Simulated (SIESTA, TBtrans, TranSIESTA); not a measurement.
# Transport through 2 Pb atoms in a Pt chain

Which level of theory is enough for the transmission of 2 Pb atoms in a Pt chain? The current runs along the third cell vector; the first and last atoms are layers of the leads.

Program: SIESTA 5.4.2, TranSIESTA 5.4.2 and TBtrans 5.4.2. Level of theory: PBE, numerical atomic orbitals (DZP), PseudoDojo norm-conserving files converted to PSML; other levels are named step by step, in the first sound run; inputs show where later runs differ. Results are calculated unless marked as measured.

**1. The structure**

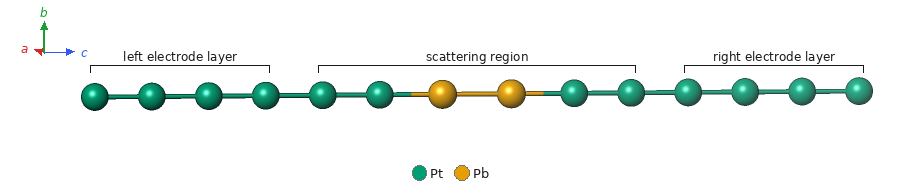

The cell as given, from the side, with the c axis across the page (platinum teal, lead orange).

The cell holds 14 atoms: 12 Pt and 2 Pb. Its edges and angles: a = 9.000 Å, b = 9.000 Å, c = 34.591 Å, α = 90.0°, β = 90.0°, γ = 90.0°. Regions: left electrode layer, 4 atoms (4 Pt); scattering region, 6 atoms (4 Pt and 2 Pb); right electrode layer, 4 atoms (4 Pt). Vacuum lies along a and b. The structure's axis is c.

Coordinates:

```xyz
14
Lattice="9.0000 0.0000 0.0000 0.0000 9.0000 0.0000 0.0000 0.0000 34.5910" Properties=species:S:1:pos:R:3
Pt    4.5000    4.5000    1.2000
Pt    4.5000    4.5000    3.6000
Pt    4.5000    4.5000    6.0000
Pt    4.5000    4.5000    8.4000
Pt    4.5000    4.5000   10.8000
Pt    4.5000    4.5000   13.2000
Pb    4.5000    4.5000   15.8455
Pb    4.5000    4.5000   18.7455
Pt    4.5000    4.5000   21.3910
Pt    4.5000    4.5000   23.7910
Pt    4.5000    4.5000   26.1910
Pt    4.5000    4.5000   28.5910
Pt    4.5000    4.5000   30.9910
Pt    4.5000    4.5000   33.3910
```

**2. One principal layer of the lead**

The half-infinite leads enter through self-energies, which come from the Hamiltonian of one bulk principal layer. This run also gives the lead's Fermi level, to which the junction is matched.

ELEC.fdf

```
SystemLabel ELEC
NumberOfAtoms 4
NumberOfSpecies 2
%block ChemicalSpeciesLabel
  1 78 Pt
  2 82 Pb
%endblock ChemicalSpeciesLabel
LatticeConstant 1.0 Ang
%block LatticeVectors
  9.000000 0.000000 0.000000
  0.000000 9.000000 0.000000
  0.000000 0.000000 9.600000
%endblock LatticeVectors
AtomicCoordinatesFormat Ang
%block AtomicCoordinatesAndAtomicSpecies
  4.500000 4.500000 1.200000 1
  4.500000 4.500000 3.600000 1
  4.500000 4.500000 6.000000 1
  4.500000 4.500000 8.400000 1
%endblock AtomicCoordinatesAndAtomicSpecies
XC.Functional GGA
XC.Authors PBE
PAO.BasisSize DZP
PAO.EnergyShift 0.01 Ry
PAO.SplitNorm 0.15
Mesh.Cutoff 300 Ry
ElectronicTemperature 300 K
Spin non-polarized
MaxSCFIterations 200
SCF.MustConverge true
SCF.DM.Tolerance 0.0001
SCF.H.Tolerance 0.001 eV
SCF.Mixer.Method Pulay
SCF.Mixer.Weight 0.1
SCF.Mixer.History 10
WriteMullikenPop 1
%block kgrid.MonkhorstPack
  1 0 0 0.0
  0 1 0 0.0
  0 0 32 0.0
%endblock kgrid.MonkhorstPack
Diag.ParallelOverK true
TS.HS.Save true
```

Command:

```
$ OMP_NUM_THREADS=1 mpirun -n 2 siesta ELEC.fdf > dzp.lead.out
```

The log of the run:

```text
[set-up: chosen lines alone; mixer, timer, moment and ruler lines and repeats of a warning are left out throughout]
                           *  WELCOME TO SIESTA  *
reinit: Reading from file ELEC.fdf
reinit: System Label: ELEC
Semicore shell(s) with  8 electrons included in the valence for Pt
Semicore shell(s) with 10 electrons included in the valence for Pb
%block PAO.Basis                 # Define Basis set
# WARNING: This information might be incomplete!
Pt                    5                    # Species label, number of l-shells
 n=5   0   1                         # n, l, Nzeta
   2.496
   1.000
 n=6   0   2                         # n, l, Nzeta
   6.393      4.658
   1.000      1.000
 n=5   1   1                         # n, l, Nzeta
   2.949
   1.000
 n=6   1   1                         # n, l, Nzeta
   6.393
   1.000
 n=5   2   2                         # n, l, Nzeta
   4.859      3.270
   1.000      1.000
Pb                    4                    # Species label, number of l-shells
 n=6   0   2                         # n, l, Nzeta
   5.458      3.944
   1.000      1.000
 n=6   1   2                         # n, l, Nzeta
   7.641      5.652
   1.000      1.000
 n=5   2   1                         # n, l, Nzeta
   3.677
   1.000
 n=6   2   1                         # n, l, Nzeta
   7.641
   1.000
%endblock PAO.Basis
siesta: System type = chain
initatomlists: Number of atoms, orbitals, and projectors:      4    76   128
redata: Spin configuration                          = none
redata: Mesh Cutoff                                 =   300.0000 Ry
redata: Max. number of SCF Iter                     =      200
Total number of electrons:    72.000000
siesta: k-grid: Number of k-points = 17
Attempting to read DM from file... Failed...
InitMesh: MESH = 96 x 96 x 108 = 995328
InitMesh: Mesh cutoff (required, used) =   300.000   314.456 Ry
[...]
iscf     Eharris(eV)        E_KS(eV)     FreeEng(eV)     dDmax    Ef(eV) dHmax(eV)
   scf:    1   -14132.247967   -14176.090556   -14176.102929  1.696860 -1.582071 17.333676
   scf:    2   -14193.560451   -14185.300977   -14185.312888  0.422734 -2.484288 12.521782
   scf:    3   -14199.364283   -14195.280868   -14195.293602  0.929639 -5.031446  0.633739
   scf:    4   -14194.998696   -14195.196903   -14195.210641  0.116628 -5.409321  1.305897
   scf:    5   -14195.354836   -14195.307029   -14195.320010  0.074716 -5.147998  0.053929
   scf:    6   -14195.301653   -14195.304766   -14195.317679  0.009261 -5.177463  0.193471
   scf:    7   -14195.307313   -14195.307150   -14195.320187  0.016472 -5.125247  0.034407
   scf:    8   -14195.307246   -14195.307204   -14195.320242  0.001101 -5.128727  0.017205
   scf:    9   -14195.307236   -14195.307225   -14195.320260  0.001209 -5.132864  0.000249
mix: Pulay -- inversion failed, > SVD [rank/size] 4 / 8
   scf:   10   -14195.307225   -14195.307225   -14195.320260  0.000015 -5.132910  0.000027
SCF Convergence by DM+H criterion
max |DM_out - DM_in|         :     0.0000151707
max |H_out - H_in|      (eV) :     0.0000274008
SCF cycle converged after 10 iterations
[...]
siesta: E_KS(eV) =           -14195.3072
[...]
Max    0.000000    constrained
[...]
siesta: Final energy (eV):
siesta:  Band Struct. =   -2453.604425
siesta:       Kinetic =    4072.750026
siesta:       Hartree =   10333.466822
siesta:         Edftu =       0.000000
siesta:       Eso     =       0.000000
siesta:    Ext. field =       0.000000
siesta:         Exch. =   -2427.946401
siesta:         Corr. =    -151.180755
siesta:     Bulk bias =       0.000000
siesta:   Exch.-corr. =   -2579.127156
siesta:  Ion-electron =  -25349.972848
siesta:       Ion-ion =    -672.424069
siesta:       Ekinion =       0.000000
siesta: D3 dispersion =       0.000000
siesta:         Total =  -14195.307225
siesta:         Fermi =      -5.132910
[...]
WARNING: BASIS_ENTHALPY and BASIS_HARRIS_ENTHALPY files are deprecated. They will be removed in future releases.
[...]
Mulliken Atomic Populations:
Atom #   charge [q] valence [e]  Species
     1     0.000000   18.000000  Pt
     2     0.000000   18.000000  Pt
     3    -0.000000   18.000000  Pt
     4    -0.000000   18.000000  Pt
--------------------
 Total    -0.000000
[...]
Job completed
Job completed
```

Run time: 6.3 s. Hardware: 2 MPI ranks of Arm Neoverse V2, shared host; peak memory 0.46 GiB.

Numbers from this step:

* free energy: -14195.3203 eV
* Fermi energy: -5.133 eV
* orbitals: 76
* largest coupling past the next principal layer: 0 eV

SIESTA lists orbital radii in bohr. The longest on the lead's atoms, 6.39 bohr, is 3.38 Å, so two such orbitals overlap up to 6.77 Å; the nearest atoms of layers two apart are 12.00 Å apart. The projectors of the pseudopotentials let the Hamiltonian reach a little farther than the overlap.

The open system couples each principal layer to its neighbours alone. The stored Hamiltonian has no element past the next layer.

**3. The junction at zero bias, case PBE, DZP**

This step: PBE, numerical atomic orbitals (DZP), PseudoDojo norm-conserving files converted to PSML; open system by non-equilibrium Green functions (TranSIESTA 5.4.2).

Now the junction itself. A periodic cycle gives a start, then the density is found from Green functions with open boundaries, summed on a complex contour that starts below the deepest valence shell.

DEV.fdf

```
SystemLabel DEV
NumberOfAtoms 14
NumberOfSpecies 2
%block ChemicalSpeciesLabel
  1 78 Pt
  2 82 Pb
%endblock ChemicalSpeciesLabel
LatticeConstant 1.0 Ang
%block LatticeVectors
  9.000000 0.000000 0.000000
  0.000000 9.000000 0.000000
  0.000000 0.000000 34.591000
%endblock LatticeVectors
AtomicCoordinatesFormat Ang
%block AtomicCoordinatesAndAtomicSpecies
  4.500000 4.500000 1.200000 1
  4.500000 4.500000 3.600000 1
  4.500000 4.500000 6.000000 1
  4.500000 4.500000 8.400000 1
  4.500000 4.500000 10.800000 1
  4.500000 4.500000 13.200000 1
  4.500000 4.500000 15.845500 2
  4.500000 4.500000 18.745500 2
  4.500000 4.500000 21.391000 1
  4.500000 4.500000 23.791000 1
  4.500000 4.500000 26.191000 1
  4.500000 4.500000 28.591000 1
  4.500000 4.500000 30.991000 1
  4.500000 4.500000 33.391000 1
%endblock AtomicCoordinatesAndAtomicSpecies
XC.Functional GGA
XC.Authors PBE
PAO.BasisSize DZP
PAO.EnergyShift 0.01 Ry
PAO.SplitNorm 0.15
Mesh.Cutoff 300 Ry
ElectronicTemperature 300 K
Spin non-polarized
MaxSCFIterations 200
SCF.MustConverge true
SCF.DM.Tolerance 0.002
SCF.H.Tolerance 0.03 eV
TS.SCF.DM.Tolerance 0.0001
TS.SCF.H.Tolerance 2.205e-04 Ry
SCF.Mixer.Method Pulay
SCF.Mixer.Weight 0.1
SCF.Mixer.History 10
WriteMullikenPop 1
%block kgrid.MonkhorstPack
  1 0 0 0.0
  0 1 0 0.0
  0 0 5 0.0
%endblock kgrid.MonkhorstPack
%block TS.Elecs
  Left
  Right
%endblock TS.Elecs
%block TS.Elec.Left
  HS ELEC.TSHS
  chemical-potential Left
  semi-inf-direction -A3
  electrode-position 1
  bulk true
  Eta 0.0001 eV
  Out-of-core true
  tbt.Out-of-core false
%endblock TS.Elec.Left
%block TS.Elec.Right
  HS ELEC.TSHS
  chemical-potential Right
  semi-inf-direction +A3
  electrode-position end -1
  bulk true
  Eta 0.0001 eV
  Out-of-core true
  tbt.Out-of-core false
%endblock TS.Elec.Right
%block TS.ChemPots
  Left
  Right
%endblock TS.ChemPots
%block TS.ChemPot.Left
  mu V/2
  contour.eq
    begin
      C-Left
      T-Left
    end
%endblock TS.ChemPot.Left
%block TS.Contour.C-Left
  part circle
  from -120.0 eV + V/2 to -10 kT + V/2
  points 40
  method g-legendre
%endblock TS.Contour.C-Left
%block TS.Contour.T-Left
  part tail
  from prev to inf
  points 10
  method g-fermi
%endblock TS.Contour.T-Left
%block TS.ChemPot.Right
  mu -V/2
  contour.eq
    begin
      C-Right
      T-Right
    end
%endblock TS.ChemPot.Right
%block TS.Contour.C-Right
  part circle
  from -120.0 eV - V/2 to -10 kT - V/2
  points 40
  method g-legendre
%endblock TS.Contour.C-Right
%block TS.Contour.T-Right
  part tail
  from prev to inf
  points 10
  method g-fermi
%endblock TS.Contour.T-Right
TS.Elecs.Neglect.Principal true
TS.Contours.Eq.Pole 2.5 eV
%block TS.Contours.nEq
  neq
%endblock TS.Contours.nEq
%block TS.Contour.nEq.neq
  part line
  from -|V|/2 - 5 kT to |V|/2 + 5 kT
  delta 0.02 eV
  method mid-rule
%endblock TS.Contour.nEq.neq
SaveElectrostaticPotential true
DM.UseSaveDM true
SolutionMethod transiesta
TS.Voltage 0 eV
TS.SCF.dQ.Converge false
TS.Contours.nEq.Eta 0.005 eV
```

Command:

```
$ OMP_NUM_THREADS=1 mpirun -n 2 siesta DEV.fdf > dzp.scf0.out
```

The log of the run:

```text
[set-up: chosen lines alone; mixer, timer, moment and ruler lines and repeats of a warning are left out throughout]
                           *  WELCOME TO SIESTA  *
reinit: Reading from file DEV.fdf
reinit: System Label: DEV
Semicore shell(s) with  8 electrons included in the valence for Pt
Semicore shell(s) with 10 electrons included in the valence for Pb
# WARNING: This information might be incomplete!
siesta: System type = chain
initatomlists: Number of atoms, orbitals, and projectors:     14   264   420
redata: Spin configuration                          = none
redata: Mesh Cutoff                                 =   300.0000 Ry
redata: Max. number of SCF Iter                     =      200
Total number of electrons:   244.000000
siesta: k-grid: Number of k-points = 3
ts: Voltage                                         =    0.0000 Volts
ts: Electronic temperature                          =  300.000000 K
ts: Solution method                                 =    BTD
ts:           >> Electrodes <<
ts: >> Left
ts:   Semi-infinite direction for electrode         = negative wrt. E3
ts:   Chemical shift                                =    0.000000 eV
ts:   Electronic temperature                        =  300.000000 K
ts:   Bulk H, S in electrode region                 =    T
ts: >> Right
ts:   Semi-infinite direction for electrode         = positive wrt. E3
ts:   Chemical shift                                =    0.000000 eV
ts:   Electronic temperature                        =  300.000000 K
ts:   Bulk H, S in electrode region                 =    T
ts:            >> Residual contour <<
ts:    Number of poles                              =   16
ts:          >> Equilibrium contour <<
 Left principal cell is perfect!
 Right principal cell is perfect!
Attempting to read DM, EDM from TSDE file... Failed...
Attempting to read DM from file... Failed...
transiesta: Initialization run using siesta
InitMesh: MESH = 96 x 96 x 384 = 3538944
InitMesh: Mesh cutoff (required, used) =   300.000   314.456 Ry
[...]
iscf     Eharris(eV)        E_KS(eV)     FreeEng(eV)     dDmax    Ef(eV) dHmax(eV)
   scf:    1   -45972.214660   -46270.512977   -46270.613687  1.662712 -1.755208 40.814055
   scf:    2   -43420.065076   -45508.967021   -45509.075372  2.635425 -0.450084185.842521
   scf:    3   -46622.468874   -46334.510383   -46334.635664  2.289273 -2.257433 50.879862
   scf:    4   -45804.774777   -46133.915638   -46134.062163  1.767803 -2.539028104.038978
   scf:    5   -46352.032862   -46399.495006   -46399.523302  1.648712 -3.914717  9.336900
   scf:    6   -46165.730261   -46339.791262   -46339.815596  0.739943 -4.499892 43.048495
   scf:    7   -46129.165763   -46356.063989   -46356.168096  0.825811 -5.409055 35.427670
   scf:    8   -46430.784359   -46404.941553   -46404.990870  0.159875 -5.273129 12.403978
   scf:    9   -46387.576142   -46407.368253   -46407.422211  0.302476 -5.088911 10.502186
   scf:   10   -46411.525412   -46409.654887   -46409.708591  0.045847 -5.110096  7.947272
   scf:   11   -46411.771656   -46411.336101   -46411.387159  0.088655 -5.161501  3.135137
   scf:   12   -46397.384204   -46407.701324   -46407.746545  0.156132 -5.264834  9.868372
   scf:   13   -46409.655887   -46411.585865   -46411.638200  0.129217 -5.168621  3.257487
   scf:   14   -46411.662521   -46411.972297   -46412.026142  0.065208 -5.184671  1.192549
   scf:   15   -46411.845317   -46411.994816   -46412.048951  0.031892 -5.170757  1.006079
   scf:   16   -46412.010305   -46412.008115   -46412.061693  0.014145 -5.170208  0.721064
   scf:   17   -46412.036231   -46412.028120   -46412.082158  0.010449 -5.175734  0.197796
   scf:   18   -46412.020439   -46412.027953   -46412.081996  0.007964 -5.183662  0.230874
   scf:   19   -46412.030966   -46412.030026   -46412.084141  0.002390 -5.185204  0.078163
   scf:   20   -46412.030198   -46412.030255   -46412.084368  0.001568 -5.183767  0.016728
SCF Convergence by DM+H criterion
max |DM_out - DM_in|         :     0.0015680642
max |H_out - H_in|      (eV) :     0.0167284386
SCF cycle converged after 20 iterations
[...]
*  WELCOME TO TRANSIESTA  *
[...]
transiesta: Charge distribution, target =    244.00000
Total charge                  [Q]  :    244.00000
Device                        [D]  :     99.20906
Left                          [E1] :    71.26777
Left                 / device [C1] :     0.75485
Right                         [E2] :    71.26701
Right                / device [C2] :     0.75484
Other                         [O]  :      0.74647
Excess charge                [dQ]  :  1.13687E-13
ts-q:         D        E1        C1        E2        C2         dQ
ts-q:    99.291    71.268     0.779    71.267     0.779  0.130E+00
[...]
iscf     Eharris(eV)        E_KS(eV)     FreeEng(eV)     dDmax    Ef(eV) dHmax(eV)
ts-scf:    1   -56285.818504   -56283.479282   -56283.479282  0.053126 -5.183767  0.703257
ts-q:    98.763    71.268     0.775    71.267     0.775 -0.406E+00
ts-scf:    2   -56274.296299   -56279.479486   -56279.479486  0.086700 -5.183767  3.366685
ts-q:    99.239    71.268     0.771    71.267     0.771  0.627E-01
ts-scf:    3   -56285.141453   -56282.428698   -56282.428698  0.073255 -5.183767  0.296343
ts-q:    99.213    71.268     0.768    71.267     0.768  0.308E-01
ts-scf:    4   -56281.584486   -56282.015349   -56282.015349  0.007544 -5.183767  0.369529
ts-q:    99.212    71.268     0.766    71.267     0.766  0.245E-01
ts-scf:    5   -56281.593222   -56281.808157   -56281.808157  0.007383 -5.183767  0.149321
ts-q:    99.205    71.268     0.765    71.267     0.765  0.158E-01
ts-scf:    6   -56281.460562   -56281.636262   -56281.636262  0.003365 -5.183767  0.032938
ts-q:    99.203    71.268     0.764    71.267     0.764  0.128E-01
ts-scf:    7   -56281.527641   -56281.582509   -56281.582509  0.000691 -5.183767  0.014363
ts-q:    99.203    71.268     0.764    71.267     0.764  0.115E-01
ts-scf:    8   -56281.516957   -56281.549984   -56281.549984  0.001739 -5.183767  0.002499
ts-q:    99.203    71.268     0.764    71.267     0.764  0.118E-01
ts-scf:    9   -56281.563933   -56281.556897   -56281.556897  0.000216 -5.183767  0.003637
ts-q:    99.203    71.268     0.764    71.267     0.764  0.114E-01
ts-scf:   10   -56281.552597   -56281.554828   -56281.554828  0.000333 -5.183767  0.000551
ts-q:    99.203    71.268     0.764    71.267     0.764  0.114E-01
ts-scf:   11   -56281.562619   -56281.558708   -56281.558708  0.000051 -5.183767  0.000472
SCF Convergence by DM+H criterion
max |DM_out - DM_in|         :     0.0000510152
max |H_out - H_in|      (eV) :     0.0004719873
     Q(TS) - Q(dev)          :     0.0114486891
SCF cycle converged after 11 iterations
[...]
siesta: E_KS(eV) =           -46412.4507
[...]
Max    1.322704    constrained
[...]
Max    1.322704    constrained
[...]
transiesta: Charge distribution, target =    244.00000
Total charge                  [Q]  :    244.01145
Device                        [D]  :     99.20273
Left                          [E1] :    71.26777
Left                 / device [C1] :     0.76373
Right                         [E2] :    71.26701
Right                / device [C2] :     0.76375
Other                         [O]  :      0.74647
Excess charge                [dQ]  :  1.14487E-02
[...]
siesta: Final energy (eV):
siesta:  Band Struct. =   -7878.299147
siesta:       Kinetic =   14102.140690
siesta:       Hartree =   33716.208059
siesta:         Edftu =       0.000000
siesta:       Eso     =       0.000000
siesta:    Ext. field =       0.000000
siesta:         Exch. =   -8303.138390
siesta:         Corr. =    -521.697647
siesta:     Bulk bias =       0.000000
siesta:   Exch.-corr. =   -8824.836037
siesta:  Ion-electron =  -83265.494898
siesta:       Ion-ion =   -2140.468499
siesta:       Ekinion =       0.000000
siesta: D3 dispersion =       0.000000
siesta:         Total =  -46412.450684
ts:         E-dN  =       0.000000
ts:     Band Stru =   -2971.603741
ts:       Kinetic =    5963.449741
ts:      Ion-elec =  -84995.911972
ts:         Total =  -56281.558708
siesta:         Fermi =      -5.183767
siesta: Atomic forces (eV/Ang):
siesta:      1    0.000000   -0.000000    0.085562
siesta:      2   -0.000000    0.000000    0.146333
siesta:      3    0.000000   -0.000000    0.098520
siesta:      4   -0.000000   -0.000000    0.058397
siesta:      5   -0.000000    0.000000   -0.710673
siesta:      6    0.000000   -0.000000    0.692992
siesta:      7    0.000000    0.000000   -1.322678
siesta:      8   -0.000000   -0.000000    1.322704
siesta:      9   -0.000000    0.000000   -0.693041
siesta:     10    0.000000   -0.000000    0.711105
siesta:     11    0.000000   -0.000000   -0.057856
siesta:     12   -0.000000    0.000000   -0.095981
siesta:     13    0.000000    0.000000   -0.146067
siesta:     14   -0.000000    0.000000   -0.089316
siesta: ----------------------------------------
siesta:    Tot    0.000000   -0.000000   -0.000000
[...]
WARNING: BASIS_ENTHALPY and BASIS_HARRIS_ENTHALPY files are deprecated. They will be removed in future releases.
[...]
Mulliken Atomic Populations:
Atom #   charge [q] valence [e]  Species
     1    -0.005760   18.005760  Pt
     2    -0.002424   18.002424  Pt
     3    -0.000967   18.000967  Pt
     4    -0.013717   18.013717  Pt
     5    -0.018731   18.018731  Pt
     6    -0.128188   18.128188  Pt
     7     0.163748   13.836252  Pb
     8     0.163747   13.836253  Pb
     9    -0.128220   18.128220  Pt
    10    -0.018820   18.018820  Pt
    11    -0.013846   18.013846  Pt
    12    -0.000858   18.000858  Pt
    13    -0.001949   18.001949  Pt
    14    -0.005463   18.005463  Pt
--------------------
 Total    -0.011449
[...]
dhscf: Vacuum level (max, mean) =    0.153155   -0.132708 eV
[...]
Job completed
Job completed
```

The job ended after 46 s (2 MPI ranks; peak memory 0.89 GiB).

Numbers from this step:

```yaml
orbitals: 264
excess_charge_of_the_open_region: 0.0114 e
```

The open region is not held to a fixed charge; it ends 0.011 electron over neutrality, which is small. The largest force on an atom between the electrode layers and over 3 Å from them is 1.3 eV/Å, so this geometry lies well off its minimum at this level.

(Part 1 of 3 ends here.)

[Logs are printed without paths, hosts, clocks, repeated set-up lines and the standing remarks that a program may print on its own settings, such as how far it seeks lower states.]

[Hosts, paths, dates, database ids (printed as entryN), source tags and the programs' standing remarks are cut or masked in the printed files.]

[The hand estimate by Mott's formula is printed only where it lies within 25 % of the full integral.]
